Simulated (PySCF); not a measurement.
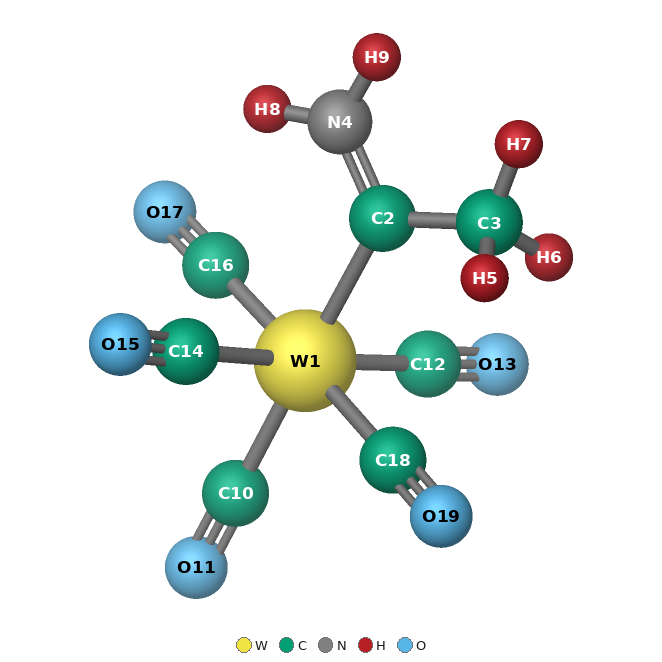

The atoms are numbered. Charge 0, singlet. Computed geometry: PBE0-D3(BJ)/def2-SVP optimisation. No frequency run is at hand to confirm it as a minimum.

How are the neighbours of atom 12 arranged?

C12 has 2 neighbours (W1 at 2.06, O13 at 1.15 Å); the arrangement is linear.

What is the geometry at N4?

N4 has 3 neighbours (C2 at 1.31, H8 at 1.01, H9 at 1.02 Å); the arrangement is trigonal planar.

What is the geometry at W1?

W1 has 6 neighbours (C2 at 2.21, C10 at 2.05, C12 at 2.06, C14 at 2.06, C16 at 2.05, C18 at 2.06 Å); the arrangement is octahedral.

Describe the coordination of atom 3.

C3 has 4 neighbours (C2 at 1.50, H5 at 1.10, H6 at 1.10, H7 at 1.10 Å); the arrangement is tetrahedral.

What is the dihedral angle C18–W1–C2–C3?

23° in size, that is syn (eclipsed).

The PBE0-D3(BJ)/def2-SVP geometry optimisation behind this (19 atoms in its input) took 4 min of wall time on 2 threads of Intel Xeon 6975P-C, with a peak memory of 1.5 GiB. The host was shared with other jobs, which can slow a run.
